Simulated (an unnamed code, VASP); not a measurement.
# Cross-check of Y between VASP and the unnamed code

Aim: how closely do two programs agree when they are given the same cell, functional and k mesh? The cell is taken from a series of runs on this material, whose earlier steps may have relaxed or scaled it; both programs get it as it stands.

Method: plane waves, with VASP 6.6.1 beside it; relaxation of cell and atoms at LDA, in the unnamed code.

**1. The starting structure**

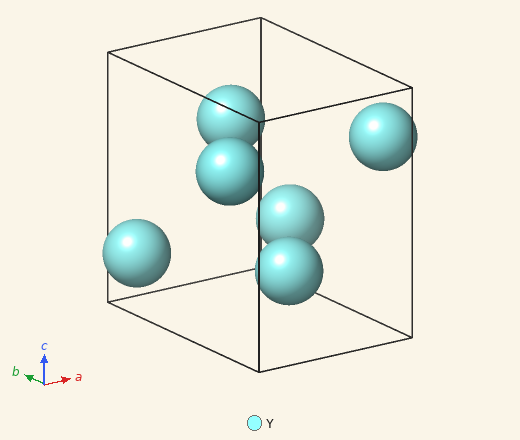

Start, viewed from a free direction; yttrium teal. This picture shows the conventional cell, with its axes. Some periodic images of atoms are drawn too.

As a file:

```
Y
1.0
    -1.95487    1.95487    1.95487
     1.95487   -1.95487    1.95487
     3.90973    3.90973    0.00000
Y
2
Direct
  0.94213 0.05787 0.00000
  0.55787 0.44213 0.50000
```

**2. VASP: relaxation of cell and atoms, LDA**

The relaxed volume is the usual yardstick between codes: its relative difference is about their pressure difference at one cell divided by the bulk modulus.

Lines of VASP's logs that name or quote its potential files are left out.

Input file INCAR:

```
SYSTEM = Y
PREC = Accurate
ENCUT = 500
EDIFF = 1E-07
NELM = 120
ISMEAR = 1
SIGMA = 0.2
LREAL = .FALSE.
ALGO = Normal
GGA = CA
NBANDS = 17
LASPH = .TRUE.
LORBIT = 11
LWAVE = .FALSE.
LCHARG = .FALSE.
ISIF = 3
IBRION = 2
NSW = 80
EDIFFG = -0.005
GGA_COMPAT = .FALSE.
NELMIN = 4
KPAR = 2
```

Input file POSCAR:

```
Y
1.0
   -1.9548670000      1.9548670000      1.9548670000
    1.9548670000     -1.9548670000      1.9548670000
    3.9097340000      3.9097340000      0.0000000000
Y
2
Direct
    0.9421254745      0.0578745255      0.0000000000
    0.5578745255      0.4421254745      0.5000000000
```

Input file KPOINTS:

```
Automatic mesh
0
Gamma
14 14 8
0 0 0
```

The projector-augmented-wave data sets are Y_sv (LDA family, release 64).

Launch:

```
$ mpirun -np 2 vasp_std
```

Numbers of over 12 decimals in the logs are rounded to 6 here.

What it wrote:

```text
[banner, memory and clock lines left out]
running    2 mpi-ranks, on    1 nodes
 distrk:  each k-point on    1 cores,    2 groups
 distr:  one band on    1 cores,    1 groups

 POSCAR found type information on POSCAR Y
 POSCAR found :  1 types and       2 ions
 LDA part: xc-table for (Slater(with rela. corr.)+CA(PZ))
 , standard interpolation
 POSCAR, INCAR and KPOINTS ok, starting setup
 FFT: planning ... GRIDC
 FFT: planning ... GRID_SOFT
 FFT: planning ... GRID
 WAVECAR not read
 entering main loop
       N       E                     dE             d eps       ncg     rms          rms(c)
DAV:   1     0.785516869903E+02    0.78552E+02   -0.10960E+04  9690   0.119E+03
DAV:   2    -0.800998064430E+01   -0.86562E+02   -0.85465E+02 12154   0.255E+02
DAV:   3    -0.139851621170E+02   -0.59752E+01   -0.59367E+01 17206   0.404E+01
DAV:   4    -0.141049104285E+02   -0.11975E+00   -0.11960E+00 11623   0.613E+00
DAV:   5    -0.141079195765E+02   -0.30091E-02   -0.30087E-02 14390   0.709E-01    0.348E+01
DAV:   6    -0.137854207204E+02    0.32250E+00   -0.40523E-01 10342   0.401E+00    0.213E+01
DAV:   7    -0.137355183618E+02    0.49902E-01   -0.77540E-01 13595   0.489E+00    0.170E+00
DAV:   8    -0.137233174053E+02    0.12201E-01   -0.12463E-01 12094   0.216E+00    0.453E-01
DAV:   9    -0.137234008723E+02   -0.83467E-04   -0.46346E-03 13680   0.471E-01    0.172E-01
DAV:  10    -0.137233653212E+02    0.35551E-04   -0.53333E-04 13052   0.189E-01    0.561E-02
DAV:  11    -0.137233677593E+02   -0.24381E-05   -0.31348E-05 14312   0.379E-02    0.487E-02
DAV:  12    -0.137233668165E+02    0.94287E-06   -0.64651E-06 11003   0.209E-02    0.159E-02
DAV:  13    -0.137233666152E+02    0.20126E-06   -0.50559E-07 11967   0.598E-03    0.915E-04
DAV:  14    -0.137233666189E+02   -0.36976E-08   -0.13272E-08  6429   0.917E-04
   1 F= -.13723367E+02 E0= -.13722183E+02  d E =-.137234E+02
[... from here on, the cycles between the ionic steps are left out ...]
   2 F= -.13800009E+02 E0= -.13798781E+02  d E =-.766428E-01
   3 F= -.13847286E+02 E0= -.13846052E+02  d E =-.123920E+00
   4 F= -.13847527E+02 E0= -.13846290E+02  d E =-.124160E+00
   9 F= -.13889085E+02 E0= -.13888824E+02  d E =-.550030E-02
  10 F= -.13892266E+02 E0= -.13892220E+02  d E =-.868083E-02
  11 F= -.13893332E+02 E0= -.13893289E+02  d E =-.106584E-02
  12 F= -.13893536E+02 E0= -.13893488E+02  d E =-.126969E-02
  13 F= -.13893538E+02 E0= -.13893489E+02  d E =-.127228E-02
  14 F= -.13893666E+02 E0= -.13893681E+02  d E =-.128023E-03
  15 F= -.13893691E+02 E0= -.13893753E+02  d E =-.153041E-03
  16 F= -.13893691E+02 E0= -.13893749E+02  d E =-.153352E-03
  17 F= -.13893689E+02 E0= -.13893733E+02  d E =-.151042E-03
  18 F= -.13893691E+02 E0= -.13893747E+02  d E =-.153324E-03
 curvature:  -0.03 expect dE=-0.656E-06 dE for cont linesearch -0.293E-08
 ZBRENT: accuracy reached
 trial: gam= 0.07687 g(F)=  0.249E-05 g(S)=  0.178E-04 ort = 0.458E-05 (trialstep = 0.961E+00)
 search vector abs. value=  0.224E-04
 bond charge predicted
       N       E                     dE             d eps       ncg     rms          rms(c)
DAV:   1    -0.138938166722E+02   -0.12520E-03   -0.36349E-03 11447   0.427E-01    0.699E-02
DAV:   2    -0.138937254639E+02    0.91208E-04   -0.25526E-04 11789   0.105E-01    0.335E-02
DAV:   3    -0.138936997536E+02    0.25710E-04   -0.19381E-04 16326   0.740E-02    0.233E-02
DAV:   4    -0.138937013755E+02   -0.16219E-05   -0.75545E-06 11114   0.182E-02    0.137E-02
DAV:   5    -0.138937043253E+02   -0.29498E-05   -0.40916E-06 13214   0.103E-02    0.379E-03
DAV:   6    -0.138937044872E+02   -0.16185E-06   -0.23400E-07  9888   0.306E-03    0.154E-03
DAV:   7    -0.138937045223E+02   -0.35108E-07   -0.12942E-07  8197   0.159E-03
  19 F= -.13893705E+02 E0= -.13893774E+02  d E =-.130522E-04
 trial-energy change:   -0.000013  1 .order   -0.000013   -0.000020   -0.000006
 step:   1.4246(harm=  1.4246)  dis= 0.00022  next Energy=   -13.893706 (dE=-0.147E-04)
 reached required accuracy - stopping structural energy minimisation
```

From OUTCAR (step 2):

```text
ion  position               nearest neighbor table
   1  0.942  0.058  0.000-   2 3.45   2 3.45   2 3.45   2 3.45   2 3.49   2 3.49
   2  0.558  0.442  0.500-   1 3.45   1 3.45   1 3.45   1 3.45   1 3.49   1 3.49

  LATTYP: Found a base centered orthorhombic cell.
 ALAT       =     3.9097340000
 B/A-ratio  =     1.4142135624
 C/A-ratio  =     1.4142135624

 Subroutine GETGRP returns: Found  8 space group operations
 (whereof  4 operations were pure point group operations)

The static configuration has the point symmetry C_2v.
 The point group associated with its full space group is D_2h.

 Found    285 irreducible k-points:

   k-points           NKPTS =    285   k-points in BZ     NKDIM =    285   number of bands    NBANDS=     17

   dimension x,y,z NGX =    28 NGY =   28 NGZ =   40
   dimension x,y,z NGXF=    56 NGYF=   56 NGZF=   80

   ENCUT  =  500.0 eV  36.75 Ry    6.06 a.u.   6.17  6.17 10.08*2*pi/ulx,y,z

   NELECT =      22.0000    total number of electrons

 k-points in reciprocal lattice and weights: Automatic mesh
   0.00000000  0.00000000  0.00000000       0.001
   0.07142857  0.00000000  0.00000000       0.003
   0.14285714  0.00000000  0.00000000       0.003
   0.21428571  0.00000000  0.00000000       0.003
   0.28571429  0.00000000  0.00000000       0.003
   0.35714286  0.00000000  0.00000000       0.003
   0.42857143  0.00000000  0.00000000       0.003
   0.50000000  0.00000000  0.00000000       0.001
   0.07142857  0.07142857  0.00000000       0.001
[...]
-0.42857143  0.42857143  0.50000000       0.001
   0.50000000  0.50000000  0.50000000       0.001

 average (electrostatic) potential at core
       1 -36.9529       2 -36.9529

 E-fermi :   3.3191

 k-point     1 :       0.0000    0.0000    0.0000
  band No.  band energies     occupation
    ...
      6     -18.6712      2.00000
      7     -18.6709      2.00000
      8     -18.6179      2.00000
      9      -1.5003      2.00000
     10       1.2935      2.00000
     11       4.6670     -0.00000
     12       5.0685     -0.00000
     13       5.0793     -0.00000
     14       5.4875     -0.00000
     15       5.7688     -0.00000
    ...

 k-point     2 :       0.0714    0.0000    0.0000
  band No.  band energies     occupation
    ...
      6     -18.6982      2.00000
      7     -18.6741      2.00000
      8     -18.6240      2.00000
      9      -1.3788      2.00000
     10       1.4068      2.00000
     11       4.5040     -0.00000
     12       4.7654     -0.00000
     13       5.1895     -0.00000
     14       5.6277     -0.00000
     15       5.7265     -0.00000
    ...

 k-point     3 :       0.1429    0.0000    0.0000
  band No.  band energies     occupation
    ...
      6     -18.7729      2.00000
      7     -18.6830      2.00000
      8     -18.6425      2.00000
      9      -1.0281      2.00000
     10       1.7170      2.00000
     11       4.0860     -0.00000
     12       4.2666     -0.00000
     13       5.3160     -0.00000
     14       5.5239     -0.00000
     15       5.7389     -0.00000
    ...

  Total       -0.0025301     -0.0025301      0.0068021     -0.0025669     -0.0000000      0.0000000
  in kB       -0.0679913     -0.0679913      0.1827893     -0.0689802     -0.0000000      0.0000000
  external PRESSURE =       0.0156022 kB  Pullay stress =       0.0000000 kB

  energy-cutoff  :      500.00
  volume of cell :       59.62
      direct lattice vectors                 reciprocal lattice vectors
    -2.165091197  2.165091197  1.768627338    -0.115468577  0.115468577  0.282705118
     2.165091197 -2.165091197  1.768627338     0.115468577 -0.115468577  0.282705118
     3.892513437  3.892513437 -0.000000000     0.128451708  0.128451708  0.000000000

 POSITION                                       TOTAL-FORCE (eV/Angst)
 -----------------------------------------------------------------------------------
     -1.80561      1.80561      1.76863         0.003066     -0.003066     -0.000000
      1.58678      2.30574      1.76863        -0.003066      0.003066      0.000000
 -----------------------------------------------------------------------------------
    total drift:                                0.000000      0.000000     -0.000000

  FREE ENERGIE OF THE ION-ELECTRON SYSTEM (eV)
  ---------------------------------------------------
  free  energy   TOTEN  =       -13.8937045223 eV

  energy  without entropy=      -13.8939139299  energy(sigma->0) =      -13.89377432

 reached required accuracy - stopping structural energy minimisation

 total charge
# of ion       s       p       d       f       tot
--------------------------------------------------
    1        2.304   6.249   1.031   0.009   9.593
    2        2.304   6.249   1.031   0.009   9.593
--------------------------------------------------
tot          4.609  12.498   2.061   0.018  19.186

[... 3 further parts left out ...]
```

**3. The unnamed code: relaxation of cell and atoms, LDA**

The unnamed code runs on its PAW soft_1 files.

The same cell, functional (in two slightly different forms), mesh and smearing now go to the unnamed code, which takes its cutoff from its data sets.

Input file input.yaml:

```yaml
crystal:
  lattice:
    - [-1.9548669328, 1.9548669328, 1.9548669328]
    - [1.9548669328, -1.9548669328, 1.9548669328]
    - [3.9097338656, 3.9097338656, 0.0]
  atoms:
    - { symbol: "Y", position: [-0.0578745709, 0.0578745709, 0.0] }
    - { symbol: "Y", position: [0.5578745709, 0.4421254291, 0.5] }
kpoints:
  mp_grid: { grid: [14, 14, 8] }
hamiltonian:
  xc: lda
  pseudopotentials: { kind: paw, paw: { folder: soft_1 }, xc_functional: pbe }
scf:
  occupations: { method: methfessel_paxton, width: 0.2 }
output:
  forces: true
  stress: true
  eigenvalues: true
relax:
  adjacent_minimum: "off"
  f_tol: 0.002
  max_steps: 120
  cell: { stress_tol: 0.03 }
```

Launch:

```
$ dft run input.yaml --threads 8 --pin off --max-ram 16384MiB --backend cpu --events-out ev --progress --plain --runs-dir out
```

What it wrote:

```text
Engine: dft, x86_64-unknown-linux-gnu
Pseudopotentials: kind: paw
Pseudopotential: Y, paw, valence charge 11, recommended cutoff 420 eV (normal), soft_1/Y.paw
Functional definition: SPW92
  exchange = slater_x
  correlation = pw_c
Crystal: 2 atoms, lattice volume = 59.764 Å³
Basis set: ecut = 420 eV, 1193 PW (Γ)
Bands: 15, of which v1, the nominal top of the filled ones, is band 11 counted from 1 (10 counted from 0)
Symmetry: 8 space group operations
Space group: Cmcm (ITA 63), of the structure as read, at distance tolerance 3.9e-5 Å
k-points: 285 of 1568
Non-local potential: Y, projectors of the file, l = 0: 3, l = 1: 2, l = 2: 2, l = 3: 1
PAW form: soft (Blöchl's): semilocal exchange-correlation on the pseudo side does not see the compensation charge
PAW frozen core: Y, regenerated for the run's functional, and the local potential with it (the file was generated under x = pbe(κ = 0.804, μ = 0.219515), c = pbe(β = 0.066725))
PAW one-centre angular grid: Y, 590 points (default); XC on 64 Gauss nodes
Initial density: superposition of atomic densities (chi_scale 0.1, normalization cell)
Initial wavefunctions: pseudopotential atomic-orbital guess
Functional: x = slater, c = lda
SCF iter   1: F=—  HF=-7491.035130 eV  |F-HF|=—  |Δ(HF+E_count)|=         —  Δρ=1.28e-2  dr2=1.50e-1  ethr=3.10e-3  ⟨swp⟩=4.6  Hψ=18452  notcnv=0
preconditioner: auto → Kerker (q_TF=auto, 2.310 Å⁻¹)  [metal: Δε(μ)=0.005 eV  Ē_g=2.706 eV  σ=0.200 eV  W_gap=0.02  n_scr=18 (ndim 8)  ℏωp=11.8 eV  f_vac=0.000  D(μ)=4.18/eV (n_scr^D=42)]
SCF iter   2: F=—  HF=-7491.001886 eV  |F-HF|=—  |Δ(HF+E_count)|=   3.32e-2  S|Δr|=    0.00e0  Δρ=8.07e-3  dr2=5.95e-2  ethr=6.80e-4  ⟨swp⟩=1.0  Hψ=6555  notcnv=0
SCF iter   3: F=—  HF=-7490.981506 eV  |F-HF|=—  |Δ(HF+E_count)|=   2.04e-2  S|Δr|=    0.00e0  Δρ=1.07e-3  dr2=6.64e-4  ethr=2.70e-4  ⟨swp⟩=2.9  Hψ=7402  notcnv=0
SCF iter   4: F=—  HF=-7490.981481 eV  |F-HF|=—  |Δ(HF+E_count)|=   2.51e-5  S|Δr|=    0.00e0  Δρ=1.91e-4  dr2=1.61e-5  ethr=3.02e-6  ⟨swp⟩=2.0  Hψ=4970  notcnv=0
SCF iter   5: F=—  HF=-7490.981478 eV  |F-HF|=—  |Δ(HF+E_count)|=   2.50e-6  S|Δr|=    0.00e0  Δρ=3.41e-5  dr2=4.12e-7  ethr=7.31e-8  ⟨swp⟩=2.0  Hψ=7454  notcnv=0
SCF iter   6: F=-7490.981478 eV  HF=-7490.981478 eV  |F-HF|=1.54e-9  |Δ(HF+E_count)|=   1.22e-7  S|Δr|=    0.00e0  Δρ=5.11e-6  dr2=9.75e-9  ethr=4.55e-10  ⟨swp⟩=5.1  Hψ=17092  notcnv=0
SCF 1 converged in 6 iterations: F = -7490.981478 eV  dr2 = 9.75e-9
  greatest PAW one-centre occupation: 0.992 electrons in one spin orbital (limit 2), on the Y atom at site 1 (counted from 0), in its partial waves of l = 0
relax step   1: F+E_penalty+E_count = -7490.98147848 eV  Δ(F+E_penalty+E_count) = +0.000e0 eV  max|allowed force component| = 4.495e-3 eV/Å  Δτ_max = 0.0000 Å  P = +0.128 GPa  Ω = 59.764 Å³  (6 SCF iters, dr2 threshold 1.00e-7 eV, accepted)
[...]
relax step   2: F+E_penalty+E_count = -7491.08708246 eV  Δ(F+E_penalty+E_count) = -1.056e-1 eV  max|allowed force component| = 7.130e-2 eV/Å  Δτ_max = 0.0314 Å  P = -0.187 GPa  Ω = 60.028 Å³  energy of the carried Pulay correction = -6.900e-6 eV  (5 SCF iters, dr2 threshold 2.00e-7 eV, accepted)
[...]
relax step   3: F+E_penalty+E_count = -7491.13843119 eV  Δ(F+E_penalty+E_count) = -5.135e-2 eV  max|allowed force component| = 9.834e-2 eV/Å  Δτ_max = 0.1449 Å  P = +0.699 GPa  Ω = 58.906 Å³  energy of the carried Pulay correction = +2.269e-5 eV  (5 SCF iters, dr2 threshold 2.00e-7 eV, accepted)
[...]
relax step   4: F+E_penalty+E_count = -7491.14827388 eV  Δ(F+E_penalty+E_count) = -9.843e-3 eV  max|allowed force component| = 3.745e-2 eV/Å  Δτ_max = 0.0482 Å  P = +0.020 GPa  Ω = 59.738 Å³  energy of the carried Pulay correction = +6.999e-7 eV  (5 SCF iters, dr2 threshold 2.00e-7 eV, accepted)
[...]
relax step   5: F+E_penalty+E_count = -7491.15208247 eV  Δ(F+E_penalty+E_count) = -3.809e-3 eV  max|allowed force component| = 1.192e-3 eV/Å  Δτ_max = 0.0123 Å  P = +0.018 GPa  Ω = 59.792 Å³  energy of the carried Pulay correction = -7.197e-7 eV  (4 SCF iters, dr2 threshold 2.00e-7 eV, accepted)
[...]
relax step   6: F+E_penalty+E_count = -7491.15212372 eV  Δ(F+E_penalty+E_count) = -4.125e-5 eV  max|allowed force component| = 1.263e-4 eV/Å  Δτ_max = 0.0003 Å  P = -0.000 GPa  Ω = 59.825 Å³  energy of the carried Pulay correction = -1.586e-6 eV  (3 SCF iters, dr2 threshold 1.72e-8 eV, accepted)
[...]
relax step   7: F+E_penalty+E_count = -7491.15217033 eV  Δ(F+E_penalty+E_count) = -4.660e-5 eV  max|allowed force component| = 1.315e-4 eV/Å  Δτ_max = 0.0000 Å  P = +0.004 GPa  Ω = 59.825 Å³  stress off target by 1.62e-2 GPa  SCF on the basis re-selected at this cell (its energy is not comparable with the rows above)  (5 SCF iters)
basis re-selected at this cell: Δ(F+E_penalty+E_count) = -4.660e-5 eV, ΔP = +0.004 GPa vs the last step (what re-selecting the basis moved, of the pressure what is left beyond the Pulay correction that the steps carried, after the strain that the cell walked since its last selection, with what the two solves' SCF thresholds leave and, on support functions, any second-order correction that the steps lacked; it is no m [...]
SCF converged after 5 iterations
Stability not checked: this state was not tested for a lower state beside it, because cold or Methfessel-Paxton smearing, or corrected tetrahedra, fill the levels in a way that the test cannot read (fill_not_monotonic; see scf.lower_state_search)
Free energy (F): -7491.152170 eV
Harris-Foulkes:  -7491.152170 eV  (|F-HF|=0.00e0)
Internal energy: -7491.152364 eV  (E = F + TS)
E sigma→0 (E₀):  -7491.152219 eV
Entropy (-TS):   0.000193 eV (0.097 meV/atom)
Fermi energy:    10.222996 eV
--- Per-component energies (eV) ---
  E_band       = -219.663835
  E_kinetic    = 634.235021
  E_local      = -1144.994002  (includes V_loc(G=0)·N_el)
  E_nonlocal   = 62.172896
  E_hartree    = 361.277206
  E_xc         = -354.250272
  E_vxc        = -410.339628  (∫ρ·V_xc dr)
  E_paw        = -5429.704228  (= ΣΔE_a)
  E_vpaw       = -83.292572  (= ΣTr[D̂ρ^β])
  E_aug_tail   = 0.000046  (compensation charges beyond the density's cutoff)
  E_ewald      = -1620.548200
  E_core_change = 0.659170  (= ΣΔE_core)
  E_smearing   = 0.000193  (= −TS)
  E_closure    = 0.000000  (closes the sum)
  Σ components = -7491.152170   (vs F -7491.152170, Δ=0.00e0)
--- Forces (eV/Å), atoms counted from 1 ---
  atom   1  Y     -0.00013153     0.00013153    -0.00000000
  atom   2  Y      0.00013153    -0.00013153     0.00000000
  max |Σ_I F_I| component: 0.00e0 eV/Å
--- Stress (GPa, compression-positive) ---
        0.007141      -0.009038       0.000000
       -0.009038       0.007141      -0.000000
        0.000000      -0.000000      -0.002044
  P = ⅓ Tr σ = 0.0041 GPa (0.041 kbar)
--- Band table (eV; the first three rows and the last of 285) ---
  k-point 0: bands = [... 7 lower, -11.7363, 5.4432, 8.2173, 11.5489, 11.9785, 11.9834, 12.4040, 12.6741]
  k-point 1: bands = [... 7 lower, -11.7706, 5.5586, 8.1736, 11.3987, 11.9058, 11.9105, 12.2926, 12.5692]
  k-point 2: bands = [... 7 lower, -11.8084, 5.8913, 7.9901, 11.1304, 11.8038, 11.8081, 11.9917, 12.3275]
  k-point 284: bands = [... 7 lower, -11.9410, 8.4215, 8.4215, 10.2648, 10.2648, 11.9017, 11.9017, 13.1270]
--- Relaxed structure (6 steps of the walk, 6 accepted, 1 SCFs on fresh bases) ---
  F+E_penalty+E_count = -7491.15217033 eV   max|allowed force component| = 1.315e-4 eV/Å   (the final SCF, on the basis selected at the relaxed cell)
  cell:  # Å, volume = 59.8247 Å³
    - [-2.168488, 2.168488, 1.771132]
    - [2.168488, -2.168488, 1.771132]
    - [3.894150, 3.894150, 0]
  atoms:
    - { symbol: Y, position: [-0.083315, 0.083315, 0.0] }
    - { symbol: Y, position: [0.583315, 0.416685, 0.5] }
```

Elapsed: 16 s, on 8 threads of Intel Xeon at 2.70GHz, shared host; peak memory 0.61 GiB.

The column dr2 measures how far the density is from self-consistency, as an energy; F and HF (Harris–Foulkes) agree once it is small.

**4. Differences**

Known differences besides the PAW data sets themselves: the two LDA forms differ slightly; the cutoff is 420 eV in the unnamed code and 500 eV in VASP; the unnamed code makes its cores anew for this functional, VASP keeps those of its LDA data sets; the unnamed code adds a Pulay correction to the stress that steers its cell, VASP none. Total energies have different zeros and are not compared.

Compared:

```csv
quantity,unnamed code,VASP,difference
volume (Å³),59.82,59.62,+0.34 %
"edge a after relaxation, in the typed setting (Å)",3.541,3.536,+0.15 %
"edge c after relaxation, in the typed setting (Å)",5.507,5.505,+0.04 %
```

**5. What came out**

| Quantity | Value |
| --- | --- |
| difference in volume (relaxation of cell and atoms, LDA) | 0.34 % |

What this shows: The difference in volume is 0.34 % (relaxation of cell and atoms, LDA), within the 1.2 % picked in this series as the mark of a large difference, as far as the stopping tolerances let one tell. How closely two codes agree says nothing of how well the functional describes the real material.

[Lines on the potential files, build, host, timing and source positions are cut from VASP's logs without a mark.]

[Logs are printed without paths, hosts, clocks, repeated set-up lines and the standing remarks that a program may print on its own settings, such as how far it seeks lower states.]

[Hosts, paths, dates, database ids (printed as entryN), source tags and the programs' standing remarks are cut or masked in the printed files.]
